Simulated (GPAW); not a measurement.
BClF: property calculation

The run: property calculation of BClF, multiplicity 2, SMILES F[B]Cl. Method and program: PBE/real-space grid, UKS, scalar-relativistic datasets (GPAW 26.7.0).

The geometry comes from this level: GFN2-xTB.

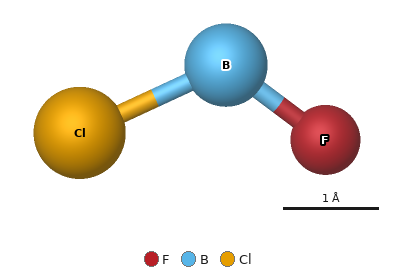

*The structure (ball-and-stick view, seen on its broad side).*

### The input (bclf_sp.py)
```python
import numpy as np
from ase.io import read
from ase.units import Debye
from gpaw import GPAW

mol = read("bclf.xyz")
mol.center(vacuum=4.5)
mol.set_initial_magnetic_moments([0.333333, 0.333333, 0.333333])

gpaw_calc = GPAW(mode="fd",
                 h=0.18,
                 xc="PBE",
                 occupations={"name": "fermi-dirac", "width": 0.0, "fixmagmom": True},
                 maxiter=150,
                 symmetry="off",
                 txt="-")
mol.calc = gpaw_calc

energy = mol.get_potential_energy()
print(f"Energy                  {energy:.5f} eV")
forces = mol.get_forces()
print("Forces (eV/Ang)")
for symbol, f in zip(mol.symbols, forces):
    print(f'{symbol:2} {f[0]:9.4f} {f[1]:9.4f} {f[2]:9.4f}')
dipole = mol.get_dipole_moment() / Debye
print(f"Dipole                  {np.linalg.norm(dipole):.3f} D")
print("Moments:", mol.get_magnetic_moments().round(3))
```

### File bclf.xyz
```
3

F      0.525930     1.064250     0.395700
B     -0.391190     0.306940    -0.178100
Cl    -0.134740    -1.371190    -0.217610
```

Machine: 1 thread of Arm Neoverse V2, 128 GiB of memory available, shared host.

Launched with:
```bash
python bclf_sp.py > bclf_sp.log
```

### Output
```
__  _  _
 | _ |_)|_||  |
 |__||  | ||/\| - 26.7.0

units:  Angstrom and eV
cores:  1
OpenMP: False

Versions:
  Python: 3.12.14
  ASE:    3.29.0
  Numpy:  2.5.5
  Scipy:  1.18.1
  Libxc:  7.0.0

        _gpaw.cpython-312-aarch64-linux-gnu.so

Input parameters:
  mode=FD(),
  h=0.18,
  maxiter=150,
  occupations=Occupations(name='fermi-dirac', width=0.0, fixmagmom=True),
  symmetry=Symmetry(point_group=False, time_reversal=False),
  xc=XC(name='PBE')

Diagonalizing LCAO Hamiltonian
Converting LCAO to fd mode
        .-----------------------.
       /|                       |
      / |                       |
     /  |                       |
    /   |                       |
   /    |                       |
  /     |                       |
 *      |                       |
 |      |         F             |
 |      |                       |
 |      |       B               |
 |      |      Cl               |
 |      .-----------------------.
 |     /                       /
 |    /                       /
 |   /                       /
 |  /                       /
 | /                       /
 |/                       /
 *-----------------------*

Atoms  # Å, Bohr magnetons
|   | symbol |        x |        y |        z |    initial magnetic moments |
|---|--------|----------|----------|----------|-----------------------------|
| 0 |      F | 5.417120 | 6.935440 | 5.113310 | ( 0.0000,  0.0000,  0.3333) |
| 1 |      B | 4.500000 | 6.178130 | 4.539510 | ( 0.0000,  0.0000,  0.3333) |
| 2 |     Cl | 4.756450 | 4.500000 | 4.500000 | ( 0.0000,  0.0000,  0.3333) |

Unit cell  # Å
| periodic |        x |         y |        z |   lengths |    angles |
|----------|----------|-----------|----------|-----------|-----------|
|       no | 9.917120 |  0.000000 | 0.000000 |  9.917120 | 90.000000 |
|       no | 0.000000 | 11.435440 | 0.000000 | 11.435440 | 90.000000 |
|       no | 0.000000 |  0.000000 | 9.613310 |  9.613310 | 90.000000 |

Number of symmetries: 1
Symmetry operations  # r_c * U_cc + t_c -> r_c
|   | kind |            matrix            |
|---|------|------------------------------|
| 0 |  E   |  1, 0, 0,  0, 1, 0,  0, 0, 1 |

BZ-sampling:
  Number of BZ points: 1
  Number of IBZ points: 1

  Monkhorst-Pack size: [1, 1, 1]
  Monkhorst-Pack shift: [0, 0, 0]

K-points  # in reciprocal-cell coordinates
|   |                                coordinates |     weight |
|---|--------------------------------------------|------------|
| 0 | (  0.00000000,   0.00000000,   0.00000000) | 1.00000000 |

Uniform wave function grid shape: (np.int64(55), np.int64(63), np.int64(51))
Spin-components: 2 (collinear spins)
Bands:           12
Projectors:      15
Spin-degeneracy: 1
Datatype:        float64

  Storage: CPU
  Wave functions: 33_929_280 bytes (33_929_280 per core)

Parallelization:
  kpt:    1
  domain: 1
  band:   1

Density:
  Valence electrons: 17.0
  Components: 2
  Grid points: [56 64 52]
  Charge: 0.0  # |e|

Potential:
  Grid points: [56 64 52]

species:
  F:
    name:    Fluorine
    Z:       9.0
    valence: 7
    core:    2
    charge:  0.0  # [|e|]
    file:    F.PBE.gz
    compensation charges:
      type: gauss
      rc: 0.20  # [Å]
      lmax: 2
    cutoffs:
      filter: 1.14  # [Å]
      core: 0.74  # [Å]
    projectors
    | kind |    occ | energy [eV] | rcut [Å] |
    |------|--------|-------------|----------|
    |   2s |  2.000 |     -29.898 |    0.635 |
    |   2p |  5.000 |     -11.110 |    0.635 |
    |    s |        |      -2.687 |    0.635 |
    |    p |        |      16.102 |    0.635 |
    |    d |        |       0.000 |    0.635 |

    Using partial waves for F as LCAO basis

  B:
    name:    Boron
    Z:       5.0
    valence: 3
    core:    2
    charge:  0.0  # [|e|]
    file:    B.PBE.gz
    compensation charges:
      type: gauss
      rc: 0.20  # [Å]
      lmax: 2
    cutoffs:
      filter: 1.14  # [Å]
      core: 1.38  # [Å]
    projectors
    | kind |    occ | energy [eV] | rcut [Å] |
    |------|--------|-------------|----------|
    |   2s |  2.000 |      -9.443 |    0.635 |
    |   2p |  1.000 |      -3.606 |    0.635 |
    |    s |        |      17.768 |    0.635 |
    |    p |        |      23.605 |    0.635 |
    |    d |        |       0.000 |    0.635 |

    Using partial waves for B as LCAO basis

  Cl:
    name:    Chlorine
    Z:       17.0
    valence: 7
    core:    10
    charge:  0.0  # [|e|]
    file:    Cl.PBE.gz
    compensation charges:
      type: gauss
      rc: 0.25  # [Å]
      lmax: 2
    cutoffs:
      filter: 1.40  # [Å]
      core: 1.49  # [Å]
    projectors
    | kind |    occ | energy [eV] | rcut [Å] |
    |------|--------|-------------|----------|
    |   3s |  2.000 |     -20.689 |    0.794 |
    |   3p |  5.000 |      -8.594 |    0.794 |
    |    s |        |       6.523 |    0.794 |
    |    p |        |      18.617 |    0.794 |
    |    d |        |       0.000 |    0.794 |

    Using partial waves for Cl as LCAO basis

Reference energy: -15938.519748  # eV

eigensolver:
  PPCG
  Converge bands: occupied
  niter=2

density mixing:
  MSR1-Mixer
  Pratt-step length: 0.05
  Maximum mixing coefficient: 0.75
  Old densities: 10
  SVD Regularization: 0.005
  Good broyden scale: 1.0
  Trust region scale: 1.0
  Backstep threshold: 4.0
  History deletion threshold: 6.0
  Fourier metric: weight=20.0, sigma=0.015

occupation numbers:
  Fixed magnetic moment: 1.000
  # Zero width

FastPoissonSolver using
    Stencil: 6*3+1=19 point O(h^6) finite-difference Laplacian
    FFT axes: []
    FST axes: [np.int64(2), np.int64(0), np.int64(1)]

xc functional:
  name: PBE with 2 nearest neighbor stencil
interpolation: tri-quintic # 5. degree polynomial

Initialization done in: 1.545 s

convergence criteria:
- Maximum [total energy] change in last 3 cyles: 0.0005 eV / valence electron
- Maximum integral of absolute [dens]ity change: 0.0001 electrons / valence electron
- Maximum integral of absolute [eigenst]ate change: 4e-08 eV^2 / valence electron
maximum number of iterations: 150

SCF iterations
|iter     |     time |      energy | eigst |  dens |  magmom |
|---------|----------|-------------|-------|-------|---------|
|iter:   1| 00:00:03 |  -12.820730 | +0.97 |       |  +0.9946|
|iter:   2| 00:00:04 |  -12.838723 | -0.17 | -0.83 |  +0.9949|
|iter:   3| 00:00:06 |  -12.889522 | +0.06 | -0.86 |  +0.9981|
|iter:   4| 00:00:07 |  -12.919005 | -0.58 | -1.24 |  +0.9990|
|iter:   5| 00:00:08 |  -12.944161 | -1.45 | -1.54 |  +0.9998|
|iter:   6| 00:00:10 |  -12.948275 | -1.81 | -2.00 |  +1.0000|
|iter:   7| 00:00:11 |  -12.948675c| -2.80 | -2.49 |  +1.0000|
|iter:   8| 00:00:13 |  -12.948725c| -3.41 | -2.97 |  +1.0000|
|iter:   9| 00:00:14 |  -12.948734c| -4.13 | -3.35 |  +1.0000|
|iter:  10| 00:00:16 |  -12.948736c| -4.76 | -3.79 |  +1.0000|
|iter:  11| 00:00:17 |  -12.948736c| -5.45 | -4.22c|  +1.0000|
|iter:  12| 00:00:19 |  -12.948736c| -6.10 | -4.68c|  +1.0000|
|iter:  13| 00:00:21 |  -12.948736c| -6.73 | -5.07c|  +1.0000|
|iter:  14| 00:00:22 |  -12.948736c| -7.30 | -5.38c|  +1.0000|
|iter:  15| 00:00:23 |  -12.948736c| -7.60c| -5.78c|  +1.0000|

Converged in 15 steps
SCF loop duration: 21.316 s (1.421 s/step)
Energy contributions relative to reference atoms: (reference = -15938.519748)

Energy contributions:
  Kinetic:          16.719851
  Coulomb:         -16.968438
  Zero:              0.389481
  External:          0.000000
  Xc:              -13.089630
  Entropy:           0.000000
  Spinorbit:         0.000000
  ----------------------------
  Free energy:     -12.948736
  Extrapolated:    -12.948736

dipole moment: (-0.017455, -0.074030, -0.017362)  # |e|*Ang

Total magnetic moment: (0.000000, 0.000000, 0.999999)

Local magnetic moments
|        x |        y |        z |
|----------|----------|----------|
| 0.000000 | 0.000000 | 0.042486 |  # F    0
| 0.000000 | 0.000000 | 0.163337 |  # B    1
| 0.000000 | 0.000000 | 0.049826 |  # Cl   2

Fermi levels: -5.624, -3.280
Eigenvalues  # (at kpt = [0.000, 0.000, 0.000])
| band index |      eig [eV] | occ [0-1] |      eig [eV] | occ [0-1] |
|------------|---------------|-----------|---------------|-----------|
|          0 |       -31.307 |     1.000 |       -31.202 |     1.000 |
|          1 |       -21.968 |     1.000 |       -21.847 |     1.000 |
|          2 |       -14.288 |     1.000 |       -14.119 |     1.000 |
|          3 |       -12.321 |     1.000 |       -12.119 |     1.000 |
|          4 |       -11.895 |     1.000 |       -11.804 |     1.000 |
|          5 |       -11.414 |     1.000 |       -11.015 |     1.000 |
|          6 |        -9.094 |     1.000 |        -9.046 |     1.000 |
|          7 |        -8.750 |     1.000 |        -8.624 |     1.000 |
|          8 |        -5.624 |     1.000 |        -3.280 |     0.000 |
|          9 |        -2.522 |     0.000 |        -1.641 |     0.000 |
|         10 |         0.058 |     0.000 |         0.328 |     0.000 |
|         11 |         0.543 |     0.000 |         0.831 |     0.000 |

Gap: 2.999 eV
Transition (v -> c):
  (s=1, k=0, n=7, [0.00, 0.00, 0.00]) -> (s=0, k=0, n=8, [0.00, 0.00, 0.00])
No difference between direct/indirect transitions
vacuum-level: 0.000  # V
Energy                  -12.94874 eV

Forces  # eV/Ang
|        x |        y |        z |
|----------|----------|----------|
| -0.27759 |  0.29402 | -0.23078 |  # F    0
|  0.32865 |  0.90953 |  0.28590 |  # B    1
| -0.10931 | -1.27726 | -0.20759 |  # Cl   2

Force computation time: 0.043  # s
Forces (eV/Ang)
F    -0.2776    0.2940   -0.2308
B     0.3286    0.9095    0.2859
Cl   -0.1093   -1.2773   -0.2076
Dipole                  0.375 D
Moments: [0.042 0.163 0.05 ]
```

### Results in brief

| quantity | value |
| --- | --- |
| outcome | converged |
| energy relative to the program's reference atoms | −12.9487 eV |
| largest force | 1.299 eV/Å |
| dipole moment | 0.37 D |
| wall time | 23 s |
| peak memory | 0.65 GiB |
